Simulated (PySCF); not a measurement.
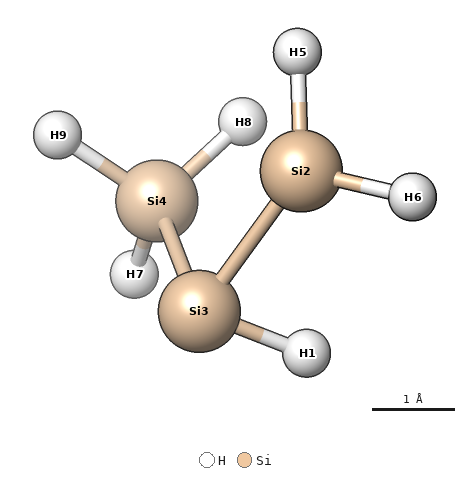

*The starting structure (ball-and-stick view, seen at a tilt; atoms are numbered from 1 in the order of the input).*

Bond lengths as drawn: H–Si 1.44 to 1.54 Å and Si–Si 2.22 to 2.37 Å.

## Si₃H₆: geometry relaxation (part 1 of 2)

- system: Si₃H₆
- method: RKS PBE0-D4/def2-TZVP, density fitting (PySCF 2.14.0)

The geometry is a transition state displaced along its imaginary mode. The reaction was set up to form H1–Si3 and to break H1–Si2 (atoms counted from 1 in the order of the input); sticks are drawn by distance alone.

Input
```python
import json, numpy as np
from pyscf import gto, scf, dft, mp, cc
EV, BOHR = 27.211386245988, 0.529177210903
mol = gto.M(atom="""
H -1.040998 -1.115750 -1.425914
Si -1.097255 -0.790180 0.985211
Si -1.230833 0.239811 -0.974867
Si 0.985652 0.959036 -0.537563
H -0.354327 -0.555353 2.223076
H -1.734443 -2.186491 1.100927
H 1.681192 1.140289 -1.834658
H 1.847420 0.052398 0.282871
H 0.943692 2.256241 0.180917
""", basis="def2-tzvp", charge=0, spin=0, max_memory=7225, verbose=0)
def mean_field(mol, dm=None):
    mf = dft.RKS(mol, xc="pbe0").density_fit()
    mf.conv_tol = 1e-9; mf.grids.level = 4
    mf.kernel(dm0=dm)
    if not mf.converged: mf = mf.newton().run(mf.mo_coeff, mf.mo_occ)
    assert mf.converged
    return mf
def d4(mol):
    from pyscf.dispersion.dftd4 import DFTD4Dispersion
    real = gto.M(atom=[(mol.atom_pure_symbol(i), mol.atom_coord(i)) for i in range(9)], unit='B', charge=mol.charge, spin=None, basis='def2-svp', verbose=0)
    r = DFTD4Dispersion(real, xc="pbe0", atm=True).get_dispersion(grad=True); return r["energy"], r["gradient"]
def energy_and_gradient(mol, dm=None):
    mf = mean_field(mol, dm); e, g = d4(mol)
    return mf, (mf.e_tot + e) * EV, (mf.nuc_grad_method().kernel()[:9] + g) * EV / BOHR
out = {}
# rational-function steps on a BFGS-updated Hessian; the first Hessian (eV/A^2) comes from GFN2-xTB
H = np.load("h0.npy"); x = mol.atom_coords(unit="A").ravel(); dm = old = None; trust = 0.2; steps = []
for it in range(90):
    mol.set_geom_(x.reshape(-1, 3), unit="A"); mf, e, g = energy_and_gradient(mol, dm); g = g.ravel(); dm = mf.make_rdm1()
    print(f"relax step {it + 1}: E = {e:.6f} eV, largest force component {abs(g).max():.4f} eV/A", flush=True); steps.append([e, x.reshape(-1, 3).tolist(), (-g).reshape(-1, 3).tolist()])
    if abs(g).max() < 0.008: out['converged'] = True; break
    if old is not None:
        s, z = x - old[0], g - old[1]
        if s @ z > 1e-8: H = H + np.outer(z, z) / (s @ z) - np.outer(H @ s, H @ s) / (s @ H @ s)
        trust = max(0.03, trust / 2) if e > old[2] + 1e-4 else min(0.35, trust * 1.3)
    w, V = np.linalg.eigh(H); w = np.maximum(abs(w), 0.08); f = V.T @ g; M = np.diag(np.append(w, 0.0)); M[-1, :-1] = M[:-1, -1] = f
    dx = V @ (-f / (w - np.linalg.eigvalsh(M)[0])); big = np.linalg.norm(dx.reshape(-1, 3), axis=1).max(); dx *= min(1, trust / big)
    old = (x, g, e); x = x + dx
out.update(energy=e, forces=steps[-1][2], positions=steps[-1][1], steps=steps)
out['s2'] = mf.spin_square()[0]; out['nelec'] = mol.nelec
print(f"Total energy {out['energy']:.6f} eV, <S^2> {out['s2']:.4f}")
json.dump(out, open("out.json", "w"), default=float)
```

Hardware: 4 threads of Oxide Virtual Turin-like, 27 GiB of memory available, shared host.

Launched with:
```bash
OMP_NUM_THREADS=4 python run.py
```

Output
```
relax step 1: E = -23719.059747 eV, largest force component 1.5105 eV/A
relax step 2: E = -23719.213813 eV, largest force component 1.0011 eV/A
relax step 3: E = -23719.268159 eV, largest force component 0.7247 eV/A
relax step 4: E = -23719.312732 eV, largest force component 0.7064 eV/A
relax step 5: E = -23719.432937 eV, largest force component 0.6983 eV/A
relax step 6: E = -23719.251896 eV, largest force component 1.8309 eV/A
relax step 7: E = -23719.505669 eV, largest force component 0.7208 eV/A
relax step 8: E = -23719.529605 eV, largest force component 0.6412 eV/A
relax step 9: E = -23719.496398 eV, largest force component 1.1977 eV/A
relax step 10: E = -23719.566917 eV, largest force component 0.4362 eV/A
relax step 11: E = -23719.519933 eV, largest force component 0.8625 eV/A
relax step 12: E = -23719.575356 eV, largest force component 0.5178 eV/A
relax step 13: E = -23719.572678 eV, largest force component 0.4564 eV/A
relax step 14: E = -23719.583685 eV, largest force component 0.3397 eV/A
relax step 15: E = -23719.589072 eV, largest force component 0.2903 eV/A
relax step 16: E = -23719.595036 eV, largest force component 0.2444 eV/A
relax step 17: E = -23719.596495 eV, largest force component 0.1594 eV/A
relax step 18: E = -23719.601476 eV, largest force component 0.0720 eV/A
relax step 19: E = -23719.606200 eV, largest force component 0.2216 eV/A
relax step 20: E = -23719.609361 eV, largest force component 0.1990 eV/A
relax step 21: E = -23719.615885 eV, largest force component 0.0922 eV/A
relax step 22: E = -23719.622406 eV, largest force component 0.2067 eV/A
relax step 23: E = -23719.624430 eV, largest force component 0.2187 eV/A
relax step 24: E = -23719.628552 eV, largest force component 0.1234 eV/A
relax step 25: E = -23719.630521 eV, largest force component 0.2237 eV/A
relax step 26: E = -23719.633397 eV, largest force component 0.1071 eV/A
relax step 27: E = -23719.634499 eV, largest force component 0.1554 eV/A
relax step 28: E = -23719.636959 eV, largest force component 0.0640 eV/A
relax step 29: E = -23719.638079 eV, largest force component 0.0540 eV/A
relax step 30: E = -23719.638472 eV, largest force component 0.1114 eV/A
relax step 31: E = -23719.638878 eV, largest force component 0.0999 eV/A
relax step 32: E = -23719.639048 eV, largest force component 0.0686 eV/A
relax step 33: E = -23719.639724 eV, largest force component 0.0255 eV/A
relax step 34: E = -23719.639873 eV, largest force component 0.0175 eV/A
relax step 35: E = -23719.639975 eV, largest force component 0.0182 eV/A
relax step 36: E = -23719.640031 eV, largest force component 0.0076 eV/A
```

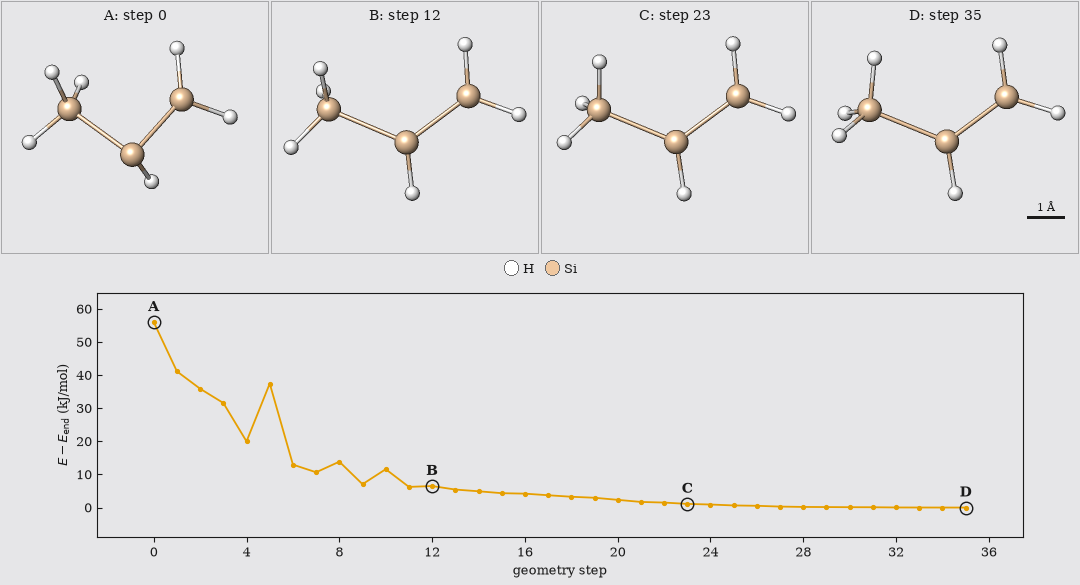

*Frames of the relaxation (ball-and-stick view, seen on its broad side) above the curves, on which the letters mark them (the first geometry is step 0 here and step 1 in the log).*

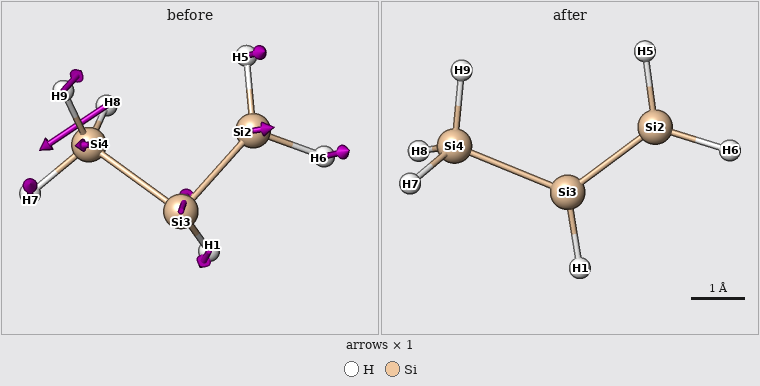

*Before (left) and after (right) the relaxation, at one scale (ball-and-stick view, seen on its broad side). The pink arrows give the displacements, at true length.*

The atom that moves furthest after the best rigid fit is H8 (1.56 Å). Largest moves by element: H 1.56 Å, Si 1.32 Å. Distances before and after: Si2–Si3 2.218 → 2.136 Å, Si2–H6 1.539 → 1.480 Å, Si3–Si4 2.371 → 2.312 Å, H1–Si3 1.441 → 1.483 Å. Among the angles that change: H1–Si3–Si2 80.3° → 119.4°, Si2–Si3–Si4 85.5° → 119.2°, H1–Si3–Si4 102.7° → 121.1°. Over 35 geometry steps the energy falls by 56.0 kJ/mol. Largest force component: 1.5 eV/Å at the start, 0.0076 eV/Å at the end. (Atoms are counted from 1 in the order of the input.)

```
Total energy -23719.640031 eV, <S^2> 0.0000
```

Trajectory as extended XYZ (Å, eV, eV/Å), 24 of the 36 frames kept, from step=1 to step=36
```
9
Properties=species:S:1:pos:R:3:forces:R:3 step=1 energy=-23719.05975
H    -1.0410   -1.1158   -1.4259    0.0629  -1.3267  -0.5004
Si   -1.0973   -0.7902    0.9852   -0.4480  -1.0526  -0.8416
Si   -1.2308    0.2398   -0.9749   -0.0781   1.5105   0.7474
Si    0.9857    0.9590   -0.5376    0.0347  -0.2629   0.0594
H    -0.3543   -0.5554    2.2231    0.0704   0.2798   0.5422
H    -1.7344   -2.1865    1.1009    0.3171   0.6495   0.1246
H     1.6812    1.1403   -1.8347    0.0595   0.0373  -0.0967
H     1.8474    0.0524    0.2829    0.0457   0.0893  -0.0607
H     0.9437    2.2562    0.1809   -0.0642   0.0758   0.0258
9
Properties=species:S:1:pos:R:3:forces:R:3 step=3 energy=-23719.26816
H    -1.1064   -1.0209   -1.6804   -0.1946   0.6080   0.2883
Si   -1.0711   -0.9494    1.0216   -0.0033  -0.0168   0.7247
Si   -1.1981    0.2546   -0.7940    0.3640  -0.6303  -0.5452
Si    1.0583    0.9526   -0.5797   -0.0217   0.0589  -0.0773
H    -0.5674   -0.4671    2.3687   -0.1411  -0.0597  -0.3862
H    -1.7717   -2.2367    1.3044    0.0240  -0.0170  -0.0712
H     1.6228    1.1903   -1.9455   -0.0781  -0.0129   0.1307
H     1.9974    0.0396    0.1341   -0.0091   0.0508  -0.0645
H     1.0363    2.2370    0.1707    0.0599   0.0189   0.0006
9
Properties=species:S:1:pos:R:3:forces:R:3 step=4 energy=-23719.31273
H    -1.1929   -1.1597   -1.6699    0.1079   0.3987   0.0916
Si   -1.0981   -0.8879    1.0719   -0.3391  -0.7064   0.5182
Si   -1.0902    0.1278   -0.8571    0.1144  -0.2847  -0.0441
Si    1.1095    0.9463   -0.6124    0.0776   0.0430  -0.1955
H    -0.6596   -0.4002    2.4195   -0.0202   0.1561  -0.2225
H    -1.8386   -2.1838    1.3624    0.1773   0.4181  -0.1499
H     1.6597    1.2627   -1.9661   -0.0218  -0.0213   0.1088
H     2.1018    0.0793    0.0904   -0.0690   0.0403  -0.1030
H     1.0083    2.2157    0.1614   -0.0272  -0.0438  -0.0036
9
Properties=species:S:1:pos:R:3:forces:R:3 step=6 energy=-23719.25190
H    -1.1356   -1.0747   -1.9314    0.4634   1.1541   1.8309
Si   -1.1759   -1.1835    1.3449    0.3302   0.4465  -0.4000
Si   -0.7940   -0.1620   -0.5595   -0.3698  -1.3759  -1.5654
Si    1.2094    1.0843   -0.7389   -0.0306  -0.2109   0.1253
H    -0.8919   -0.3628    2.5633   -0.0973  -0.2451  -0.0825
H    -2.1290   -2.3060    1.5526   -0.0579   0.1768   0.0029
H     1.5209    1.5332   -2.1447   -0.2017  -0.1436   0.3553
H     2.3223    0.2004   -0.2456   -0.1397   0.2929  -0.1479
H     1.0738    2.2713    0.1592    0.1033  -0.0946  -0.1186
9
Properties=species:S:1:pos:R:3:forces:R:3 step=7 energy=-23719.50567
H    -1.0172   -1.1273   -1.8138    0.0365   0.5253   0.7208
Si   -1.1677   -1.1407    1.3225    0.2290   0.3066  -0.1943
Si   -0.8282   -0.1794   -0.6041    0.2214  -0.6069  -0.6193
Si    1.1793    1.0633   -0.7441   -0.0482  -0.1218   0.1231
H    -0.8984   -0.3510    2.5619   -0.0849  -0.1457  -0.1063
H    -2.1211   -2.2534    1.5321   -0.1133   0.0236   0.0429
H     1.4997    1.4972   -2.1460   -0.1672  -0.0967   0.2398
H     2.3166    0.2249   -0.2375   -0.1444   0.1936  -0.1185
H     1.0370    2.2665    0.1288    0.0711  -0.0779  -0.0881
9
Properties=species:S:1:pos:R:3:forces:R:3 step=9 energy=-23719.49640
H    -0.9311   -1.2165   -1.7173   -0.1650  -0.8759  -1.0579
Si   -1.1534   -1.1072    1.3165    0.5062   0.8134   0.0623
Si   -0.7464   -0.3058   -0.6436    0.3820   0.8863   1.1977
Si    1.1604    1.0302   -0.7150    0.2519  -0.1218  -0.3055
H    -0.9567   -0.2624    2.5450   -0.0279  -0.2249  -0.2801
H    -2.1217   -2.1537    1.5004   -0.6479  -0.6559   0.2321
H     1.3777    1.4295   -2.1410    0.0183  -0.0072   0.1408
H     2.4008    0.3280   -0.2330   -0.2721   0.1174  -0.1002
H     0.9703    2.2581    0.0875   -0.0454   0.0687   0.1108
9
Properties=species:S:1:pos:R:3:forces:R:3 step=10 energy=-23719.56692
H    -0.9680   -1.1866   -1.7458   -0.0545   0.0474   0.0584
Si   -1.1536   -1.1362    1.3428   -0.2036  -0.3176  -0.3120
Si   -0.7585   -0.2751   -0.5835    0.4082   0.1146  -0.2634
Si    1.1763    1.0589   -0.7459   -0.0402  -0.1856   0.0124
H    -0.8849   -0.3587    2.5456    0.0697   0.2414   0.4362
H    -2.2093   -2.1620    1.5365    0.0103   0.0142   0.0539
H     1.4079    1.4451   -2.1685   -0.0518  -0.0155   0.0861
H     2.3862    0.3282   -0.2535   -0.1362   0.0869  -0.0782
H     1.0038    2.2868    0.0718   -0.0018   0.0142   0.0065
9
Properties=species:S:1:pos:R:3:forces:R:3 step=12 energy=-23719.57536
H    -0.9378   -1.1906   -1.7850    0.0496   0.1275   0.1394
Si   -1.2044   -1.1113    1.3146    0.1211   0.2780  -0.2404
Si   -0.6917   -0.2690   -0.6288   -0.3389  -0.5178   0.2273
Si    1.2078    1.0290   -0.7219    0.1185   0.2931  -0.0526
H    -0.9758   -0.3048    2.5458   -0.0003  -0.0672  -0.0822
H    -2.2475   -2.1423    1.5200   -0.0581  -0.0142  -0.0231
H     1.4513    1.4458   -2.1332   -0.0165  -0.0126   0.0736
H     2.3978    0.2967   -0.2262    0.0801  -0.0044  -0.0026
H     1.0003    2.2470    0.1141    0.0446  -0.0825  -0.0394
```

Timing: the PBE0-D4/def2-TZVP run behind this (9 atoms in its input) took 6.4 min (wall time) on 4 threads of virtual AMD Turin. The machine was shared with other jobs.
